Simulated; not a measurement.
# Alloy of GaN and AlN (24 of 32 Ga sites exchanged), 64 atoms

Wanted: the relaxed alloy cell and its gap (PBEsol and HSE06).

All numbers are computed with an electronic-structure code (PAW, plane waves).

## (1) The starting cell

64 atoms (24 Al, 8 Ga, 32 N); a = 8.816 Å, b = 8.816 Å, c = 8.816 Å, α = 90.00°, β = 90.00°, γ = 90.00°. All atoms were shaken off their sites by about 0.02 Å along each axis.

Plan of the steps: (2) PBEsol cell relaxation at the single k point (¼, ¼, ¼), on 1 × NVIDIA GB300 Max-Q with 8 threads of Arm Neoverse-V2; (3) HSE06 single point at the single k point (¼, ¼, ¼), on 1 × NVIDIA GB300 Max-Q with 8 threads of Arm Neoverse-V2.

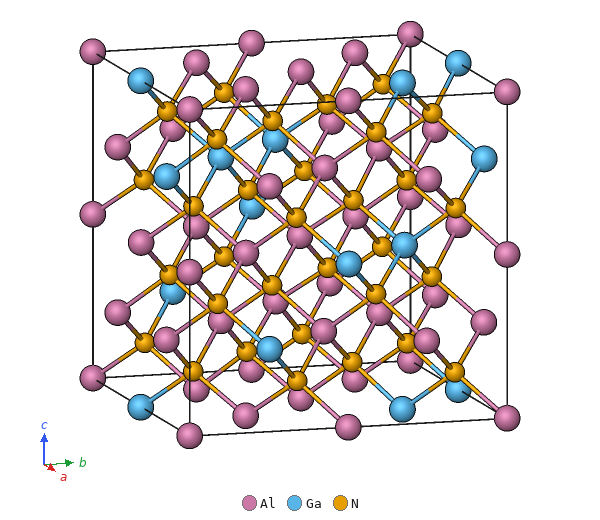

Start, viewed slightly off an axis; aluminium pink, gallium blue, nitrogen amber. Atoms on faces are repeated.

## (2) Relaxing cell and atoms with PBEsol

File in.yaml:

```yaml
crystal:
  lattice:
    - [8.815643, 0.000000, 0.000000]
    - [0.000000, 8.815643, 0.000000]
    - [0.000000, 0.000000, 8.815643]
  atoms:
    - { symbol: Al, position: [0.001795, 0.999087, 0.000943] }
    - { symbol: Al, position: [0.998162, 0.000051, 0.502016] }
    - { symbol: Al, position: [0.999797, 0.499438, 0.999931] }
    - { symbol: Al, position: [0.497746, 0.999736, 0.504114] }
    - { symbol: Al, position: [0.495530, 0.504052, 0.999790] }
    - { symbol: Al, position: [0.497383, 0.500149, 0.497826] }
    - { symbol: Al, position: [0.251420, 0.249219, 0.997853] }
    - { symbol: Al, position: [0.252141, 0.248193, 0.497356] }
    - { symbol: Al, position: [0.249368, 0.749077, 0.000835] }
    - { symbol: Al, position: [0.249831, 0.750923, 0.500705] }
    - { symbol: Al, position: [0.746683, 0.253154, 0.003704] }
    - { symbol: Al, position: [0.749819, 0.253175, 0.502861] }
    - { symbol: Al, position: [0.250864, 0.001426, 0.245485] }
    - { symbol: Al, position: [0.249990, 0.001884, 0.752349] }
    - { symbol: Al, position: [0.248942, 0.500072, 0.253273] }
    - { symbol: Al, position: [0.751149, 0.002194, 0.250288] }
    - { symbol: Al, position: [0.747257, 0.498880, 0.249479] }
    - { symbol: Al, position: [0.750215, 0.501246, 0.750041] }
    - { symbol: Al, position: [0.998217, 0.252046, 0.751029] }
    - { symbol: Al, position: [0.998773, 0.746718, 0.251157] }
    - { symbol: Al, position: [0.999769, 0.752688, 0.746196] }
    - { symbol: Al, position: [0.500472, 0.250738, 0.250951] }
    - { symbol: Al, position: [0.500093, 0.749989, 0.248535] }
    - { symbol: Al, position: [0.500371, 0.748905, 0.753081] }
    - { symbol: Ga, position: [0.999537, 0.501460, 0.500008] }
    - { symbol: Ga, position: [0.498181, 0.998418, 0.999708] }
    - { symbol: Ga, position: [0.751810, 0.745500, 0.997804] }
    - { symbol: Ga, position: [0.752503, 0.751943, 0.500677] }
    - { symbol: Ga, position: [0.250241, 0.497837, 0.749158] }
    - { symbol: Ga, position: [0.749397, 0.003805, 0.750620] }
    - { symbol: Ga, position: [0.997870, 0.252160, 0.251949] }
    - { symbol: Ga, position: [0.496083, 0.251835, 0.751897] }
    - { symbol: N, position: [0.126315, 0.124993, 0.124089] }
    - { symbol: N, position: [0.120603, 0.123611, 0.622324] }
    - { symbol: N, position: [0.121777, 0.621764, 0.123558] }
    - { symbol: N, position: [0.127412, 0.627072, 0.624086] }
    - { symbol: N, position: [0.625204, 0.125129, 0.125125] }
    - { symbol: N, position: [0.623170, 0.126622, 0.630447] }
    - { symbol: N, position: [0.624320, 0.626254, 0.125988] }
    - { symbol: N, position: [0.629221, 0.628671, 0.622733] }
    - { symbol: N, position: [0.378123, 0.368994, 0.128913] }
    - { symbol: N, position: [0.377045, 0.373790, 0.623261] }
    - { symbol: N, position: [0.375268, 0.875235, 0.126585] }
    - { symbol: N, position: [0.373068, 0.874246, 0.625350] }
    - { symbol: N, position: [0.875963, 0.376245, 0.126723] }
    - { symbol: N, position: [0.879037, 0.372989, 0.627681] }
    - { symbol: N, position: [0.875488, 0.872894, 0.126330] }
    - { symbol: N, position: [0.874559, 0.876346, 0.629258] }
    - { symbol: N, position: [0.373662, 0.127501, 0.375873] }
    - { symbol: N, position: [0.370183, 0.121173, 0.876348] }
    - { symbol: N, position: [0.375468, 0.625264, 0.371186] }
    - { symbol: N, position: [0.373096, 0.623562, 0.871338] }
    - { symbol: N, position: [0.876553, 0.125995, 0.376648] }
    - { symbol: N, position: [0.869551, 0.125440, 0.879380] }
    - { symbol: N, position: [0.871043, 0.625882, 0.378468] }
    - { symbol: N, position: [0.874609, 0.625732, 0.875057] }
    - { symbol: N, position: [0.129764, 0.373535, 0.375605] }
    - { symbol: N, position: [0.128118, 0.374039, 0.877504] }
    - { symbol: N, position: [0.123808, 0.873085, 0.377712] }
    - { symbol: N, position: [0.124113, 0.875321, 0.875677] }
    - { symbol: N, position: [0.622448, 0.374150, 0.374825] }
    - { symbol: N, position: [0.625036, 0.375409, 0.878868] }
    - { symbol: N, position: [0.628598, 0.875623, 0.375424] }
    - { symbol: N, position: [0.625024, 0.878403, 0.875221] }
  symmetry: { detect: false }
kpoints:
  mp_grid: { grid: [1, 1, 1], shift: [0.25, 0.25, 0.25] }
hamiltonian:
  xc: pbesol
scf:
  occupations: { method: fermi_dirac, width: 0.01 }
relax:
  f_tol: 0.03
  max_steps: 80
  escape_saddle: false
  adjacent_minimum: "off"
  cell: { fix: [shape] }
output:
  forces: true
  eigenvalues: true
  populations: true
```

The run is started by

```sh
$ dft run in.yaml --threads 8 --pin off --max-ram 118750MiB --runs-dir r --events-out ev --progress --plain --backend cuda --devices 0,
```

Only the run's report was kept, not its log:

| item | value |
| --- | --- |
| plane waves | 13301 |
| k points | 1 |
| bands | 232 |
| electrons | 336 |
| SCF iterations of the last step | 4 |
| free energy (eV) | -54724.5429 |
| E at zero smearing (eV) | -54724.5429 |
| Fermi energy (eV) | 9.552 |
| largest force (eV/Å) | 0.016 on atom 9 |
| pressure (GPa) | -0.02 |

It took 8.9 s on 1 × NVIDIA GB300 Max-Q with 8 threads of Arm Neoverse-V2, shared host; peak host memory 1.9 GiB.

The walk (solves on a freshly chosen basis count as rows, and their energies jump a little):

| accepted step | energy change (eV) | largest force component (eV/Å) | SCF cycles | pressure (GPa) |
| --- | --- | --- | --- | --- |
| 1 | 0.000 | 1.778 | 8 | 0.54 |
| 2 | -0.962 | 0.887 | 6 | -0.04 |
| 3 | -1.289 | 0.060 | 6 | -0.07 |
| 4 | -1.291 | 0.015 | 6 | -0.02 |
| 5 | -1.291 | 0.015 | 4 | -0.02 |

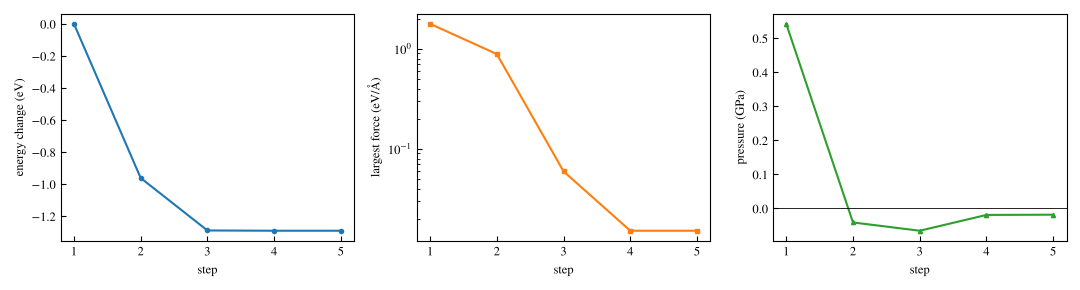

Energy, largest force component and pressure along the relaxation.

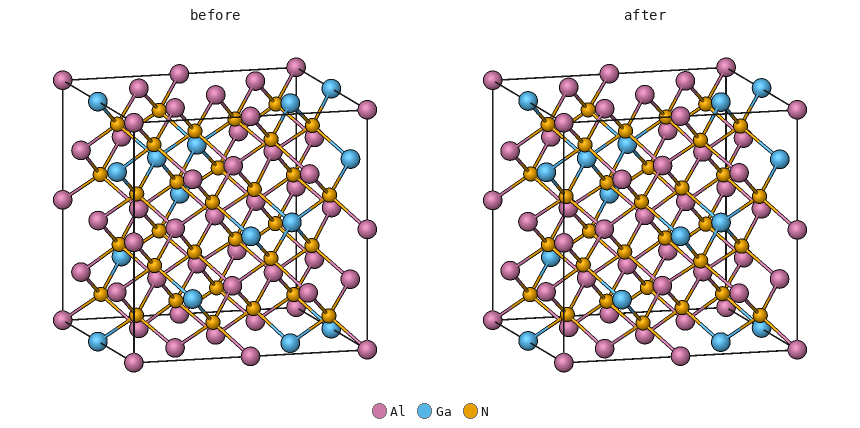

The cell before and after the relaxation.

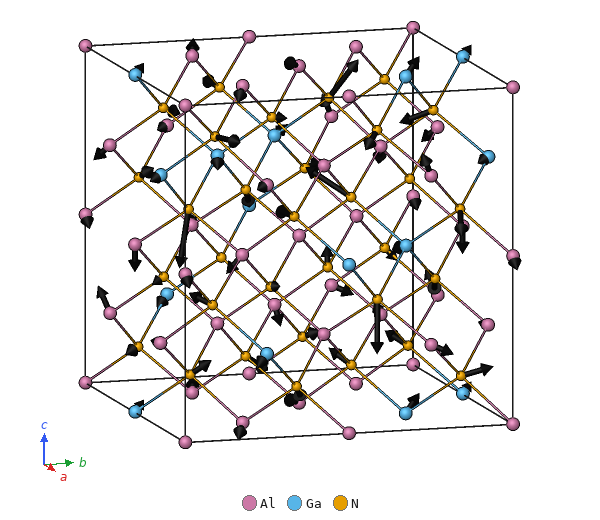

The relaxed cell; black arrows show the larger shifts of the atoms, drawn 15 times longer.

|  | before | after | change |
| --- | --- | --- | --- |
| a (Å) | 8.816 | 8.815 | -0.01 % |
| b (Å) | 8.816 | 8.815 | -0.01 % |
| c (Å) | 8.816 | 8.815 | -0.01 % |
| volume (Å³/atom) | 10.705 | 10.703 | -0.02 % |

Bonds in the relaxed cell, counted within a distance cut:

| pair | count | mean (Å) | spread (Å) | least | most |
| --- | --- | --- | --- | --- | --- |
| Al–N | 96 | 1.896 | 0.006 | 1.880 | 1.908 |
| Ga–N | 32 | 1.947 | 0.006 | 1.937 | 1.957 |

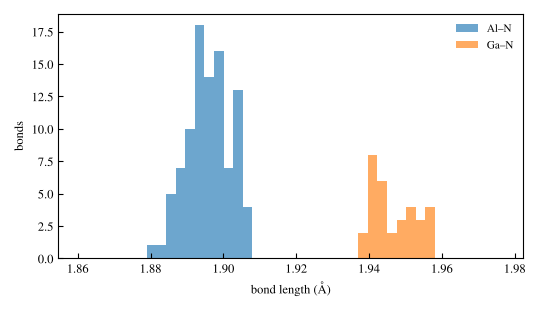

Spread of the bond lengths.

Top filled level 7.524 eV, lowest empty level 11.585 eV: 4.06 eV apart at the single k point (¼, ¼, ¼).

## (3) HSE06 single point

File in.yaml:

```yaml
crystal:
  lattice:
    - [8.815058, 0.000000, 0.000000]
    - [0.000000, 8.815058, 0.000000]
    - [0.000000, 0.000000, 8.815058]
  atoms:
    - { symbol: Al, position: [0.001201, 0.000072, 0.000767] }
    - { symbol: Al, position: [0.001186, 0.000102, 0.500076] }
    - { symbol: Al, position: [0.999909, 0.500140, 0.000783] }
    - { symbol: Al, position: [0.497830, 0.999800, 0.499004] }
    - { symbol: Al, position: [0.499309, 0.499945, 0.002025] }
    - { symbol: Al, position: [0.499357, 0.500174, 0.498800] }
    - { symbol: Al, position: [0.249169, 0.250221, 0.001388] }
    - { symbol: Al, position: [0.249913, 0.248445, 0.499816] }
    - { symbol: Al, position: [0.248801, 0.750072, 0.001330] }
    - { symbol: Al, position: [0.250460, 0.751288, 0.499316] }
    - { symbol: Al, position: [0.750200, 0.251260, 0.001396] }
    - { symbol: Al, position: [0.749034, 0.250255, 0.499464] }
    - { symbol: Al, position: [0.249571, 0.999459, 0.251302] }
    - { symbol: Al, position: [0.248314, 0.999127, 0.749626] }
    - { symbol: Al, position: [0.250895, 0.500852, 0.249594] }
    - { symbol: Al, position: [0.749561, 0.000710, 0.251070] }
    - { symbol: Al, position: [0.748138, 0.499169, 0.250078] }
    - { symbol: Al, position: [0.749541, 0.499507, 0.750944] }
    - { symbol: Al, position: [0.000036, 0.249533, 0.750918] }
    - { symbol: Al, position: [0.001323, 0.750704, 0.249873] }
    - { symbol: Al, position: [0.000884, 0.750573, 0.751467] }
    - { symbol: Al, position: [0.499137, 0.250744, 0.251313] }
    - { symbol: Al, position: [0.498023, 0.749344, 0.251054] }
    - { symbol: Al, position: [0.497969, 0.749343, 0.749559] }
    - { symbol: Ga, position: [0.999858, 0.500176, 0.500546] }
    - { symbol: Ga, position: [0.498172, 0.000340, 0.002437] }
    - { symbol: Ga, position: [0.750600, 0.748785, 0.001896] }
    - { symbol: Ga, position: [0.748866, 0.750278, 0.499698] }
    - { symbol: Ga, position: [0.249747, 0.500891, 0.751602] }
    - { symbol: Ga, position: [0.751139, 0.001166, 0.750146] }
    - { symbol: Ga, position: [0.999898, 0.249560, 0.249910] }
    - { symbol: Ga, position: [0.499557, 0.250917, 0.750013] }
    - { symbol: N, position: [0.128440, 0.121835, 0.123428] }
    - { symbol: N, position: [0.124738, 0.125536, 0.625316] }
    - { symbol: N, position: [0.124785, 0.624877, 0.125529] }
    - { symbol: N, position: [0.125396, 0.631712, 0.625464] }
    - { symbol: N, position: [0.627709, 0.128880, 0.128707] }
    - { symbol: N, position: [0.624099, 0.124592, 0.619357] }
    - { symbol: N, position: [0.621218, 0.622644, 0.129491] }
    - { symbol: N, position: [0.621565, 0.621769, 0.628143] }
    - { symbol: N, position: [0.374626, 0.374791, 0.125535] }
    - { symbol: N, position: [0.373809, 0.375699, 0.619432] }
    - { symbol: N, position: [0.371046, 0.871838, 0.129437] }
    - { symbol: N, position: [0.374648, 0.875571, 0.625237] }
    - { symbol: N, position: [0.872304, 0.378671, 0.123487] }
    - { symbol: N, position: [0.871785, 0.371669, 0.628240] }
    - { symbol: N, position: [0.878063, 0.878873, 0.128765] }
    - { symbol: N, position: [0.881098, 0.874815, 0.625429] }
    - { symbol: N, position: [0.374271, 0.125019, 0.374859] }
    - { symbol: N, position: [0.368559, 0.125355, 0.875027] }
    - { symbol: N, position: [0.374483, 0.625492, 0.375895] }
    - { symbol: N, position: [0.377715, 0.628309, 0.879924] }
    - { symbol: N, position: [0.872514, 0.122447, 0.378941] }
    - { symbol: N, position: [0.877861, 0.128241, 0.879871] }
    - { symbol: N, position: [0.874454, 0.624890, 0.368645] }
    - { symbol: N, position: [0.878417, 0.622327, 0.872289] }
    - { symbol: N, position: [0.130886, 0.375158, 0.375158] }
    - { symbol: N, position: [0.122138, 0.372458, 0.878815] }
    - { symbol: N, position: [0.125124, 0.875548, 0.375632] }
    - { symbol: N, position: [0.124960, 0.875004, 0.876192] }
    - { symbol: N, position: [0.624846, 0.375473, 0.375706] }
    - { symbol: N, position: [0.627082, 0.378116, 0.879275] }
    - { symbol: N, position: [0.620824, 0.877952, 0.371891] }
    - { symbol: N, position: [0.621996, 0.872453, 0.872874] }
  symmetry: { detect: false }
kpoints:
  mp_grid: { grid: [1, 1, 1], shift: [0.25, 0.25, 0.25] }
hamiltonian:
  xc: hse06
scf:
  occupations: { method: fermi_dirac, width: 0.01 }
output:
  forces: true
  eigenvalues: true
  populations: true
  eigenstates: { kpoints: [[0.25, 0.25, 0.25]], e_range: [-6.0, 6.0], localisation: true }
```

The run is started by

```sh
$ dft run in.yaml --threads 8 --pin off --max-ram 118750MiB --runs-dir r --events-out ev --progress --plain --backend cuda --devices 0,
```

Only the run's report was kept, not its log:

| item | value |
| --- | --- |
| plane waves | 13301 |
| k points | 1 |
| bands | 232 |
| electrons | 336 |
| SCF iterations | 15 |
| outer exchange loops | 2 |
| free energy (eV) | -55538.9287 |
| E at zero smearing (eV) | -55538.9287 |
| Fermi energy (eV) | 9.434 |
| largest force (eV/Å) | 0.063 on atom 48 |

It took 16 s on 1 × NVIDIA GB300 Max-Q with 8 threads of Arm Neoverse-V2, shared host; peak host memory 2.8 GiB.

Spacing of the frontier levels at the single k point (¼, ¼, ¼): 5.42 eV (6.727 to 12.145 eV).

Frontier states and how far they spread:

| level (eV) | spin | filling | atoms sharing it | main element | its share | largest atom |
| --- | --- | --- | --- | --- | --- | --- |
| -0.37 | both | 2.00 | 34.1 | N | 0.85 | – |
| -0.31 | both | 2.00 | 32.5 | N | 0.85 | – |
| -0.29 | both | 2.00 | 35.9 | N | 0.85 | – |
| -0.05 | both | 2.00 | 31.3 | N | 0.85 | – |
| 0.00 | both | 2.00 | 25.8 | N | 0.85 | – |
| 5.42 | both | 0.00 | 59.7 | Al | 0.48 | – |
| 5.43 | both | 0.00 | 59.5 | Al | 0.48 | – |
| 5.43 | both | 0.00 | 59.5 | Al | 0.48 | – |

The largest force by HSE06 is only 0.06 eV/Å (on N48), so the positions lie close to this level's own in this cell.

## (4) Results

```
             level         time  top filled to lowest empty (eV)
PBEsol, relaxation  8.9 s (GPU)                             4.06
             HSE06   16 s (GPU)                             5.42
```

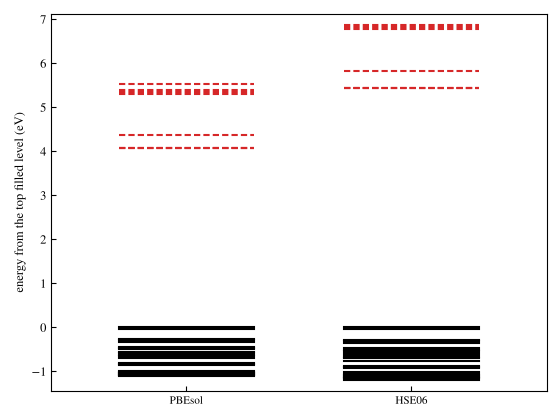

Levels near the gap by PBEsol, HSE06: filled black, empty red and dashed.

```
     quantity                                                                      value
   relaxation                                           5 recorded steps, 1.29 eV gained
largest shift                                              0.10 Å (N38 and others alike)
 relaxed cell  a = 8.815 Å, b = 8.815 Å, c = 8.815 Å, α = 90.00°, β = 90.00°, γ = 90.00°
   mean bonds                                                   Al–N 1.896, Ga–N 1.947 Å
```

**What this shows.** The relaxation lowers the energy by 1.29 eV; the largest shift is 0.10 Å (N38 and others alike), while the volume changes by -0.0 %. The mean lengths of the listed bonds run from Al–N 1.90 Å to Ga–N 1.95 Å. At the same k points, PBEsol gives a spacing 1.36 eV smaller than the 5.42 eV of HSE06. With one k point the spacing samples only the states that fold onto it, so it can exceed the gap over the zone.
